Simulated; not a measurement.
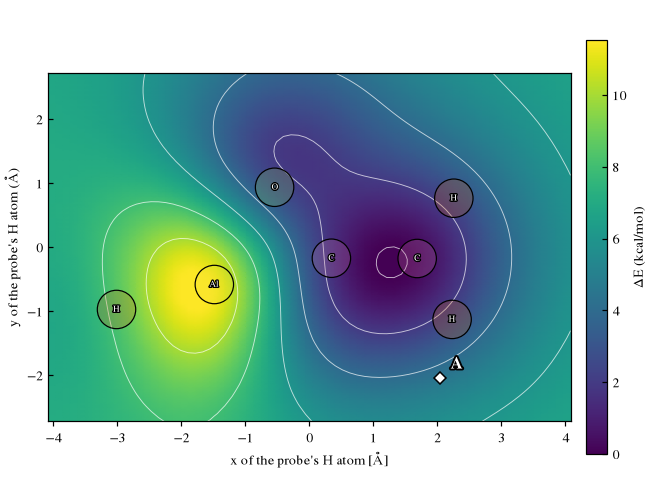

C₂H₃AlO (SMILES C=[C]1[O][AlH]1) with the probe HF. The probe is moved over a plane parallel to the molecule's main plane, 2.50 Å above it. The first coordinate is: x of the probe's H atom; the second: y of the probe's H atom. Nothing is relaxed (molecule and probe rigid, the probe upright with H nearest the plane). The scan uses a 13 × 9 grid. Energies are in kcal/mol, from the lowest grid point. Computed with RKS PBE-D4/def2-SVPD.

Drawn: a smooth colour map with a few white contour lines, labelled circles for the molecule's atoms, projected on the plane, the point A. Between grid points the surface is interpolated.

### Is A at rest? If not, where is it pushed?

A, at x of the probe's H atom = 2.04 Å, y of the probe's H atom = −2.04 Å, is not a stationary point. The computed force is 0.1 eV/Å in the plane, pointing up in the picture (components −0.04 and 0.09 eV/Å).

Timing: the run behind this (9 atoms in its input) took 12 min of wall time on one thread of Arm Neoverse V1. The host was shared, so the time is rough. The program was a development build.
